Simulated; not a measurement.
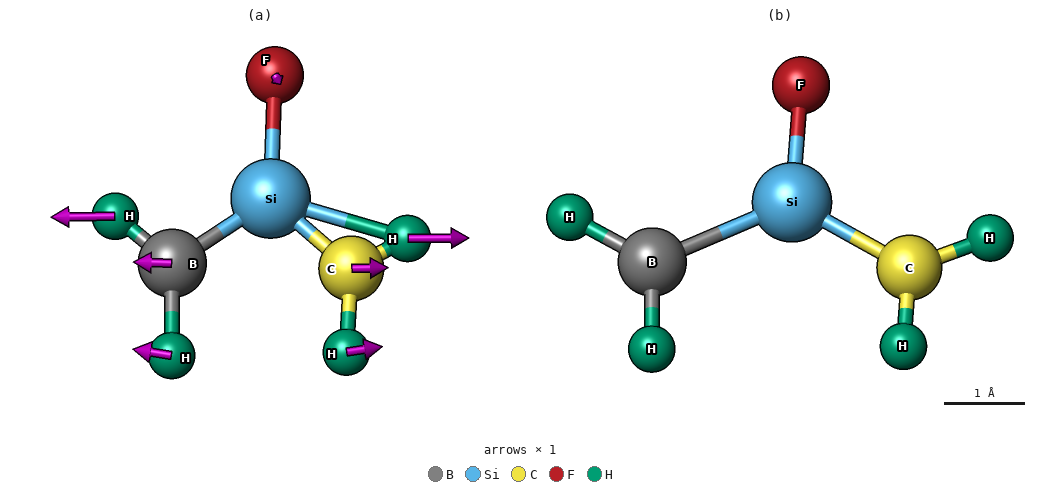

The structure of CH₄BFSi before (left) and after (right) a relaxation, at one scale. The purple arrows give the displacements, at their true length.

A ball-and-stick model, seen at a tilt.



These are results of RKS PBE-D4/def2-SVP, not measurements.

Input file:
```yaml
crystal:
  periodic: [false, false, false]
  atoms:
    - {symbol: B, position_ang: [-0.531186, 1.011453, -0.294988]}
    - {symbol: Si, position_ang: [-0.094027, -0.451077, -0.485035]}
    - {symbol: C, position_ang: [0.622245, -0.650706, 0.712036]}
    - {symbol: F, position_ang: [-0.426296, -1.492502, -1.817071]}
    - {symbol: H, position_ang: [-1.032139, 1.170431, -1.114845]}
    - {symbol: H, position_ang: [-0.265274, 1.766513, 0.715139]}
    - {symbol: H, position_ang: [0.891877, -1.429988, 0.680519]}
    - {symbol: H, position_ang: [0.834800, 0.075875, 1.604245]}
basis:
  gaussian: {orbitals: def2-SVP}
hamiltonian: {xc: pbe, dispersion: d4}
relax: {f_tol: 0.03, max_steps: 250}
```

Command:
```bash
dft run in.yaml --threads 2 --pin off --events-out ev --progress --plain --max-ram 4352MiB
```

### What changed between the two?

H5 moves most after the best rigid fit: 0.83 Å. Largest moves by element: H 0.83 Å, B 0.50 Å, C 0.48 Å, F 0.16 Å, Si 0.06 Å. Among the contacts that change: Si2–H5 1.976 → 2.811 Å, Si2–H7 1.814 → 2.548 Å, B1–Si2 1.538 → 1.953 Å, Si2–C3 1.409 → 1.737 Å. Among the angles between lasting bonds that change: B1–Si2–C3 100.0° → 123.0°, Si2–B1–H5 101.4° → 123.6°, Si2–C3–H7 105.5° → 126.3°. After 8 geometry steps the energy has fallen by 260.1 kcal/mol. The largest force component goes from 21 to 0.028 eV/Å. Cost: 11 s on 2 threads of Arm Neoverse V2, with other jobs on the host.
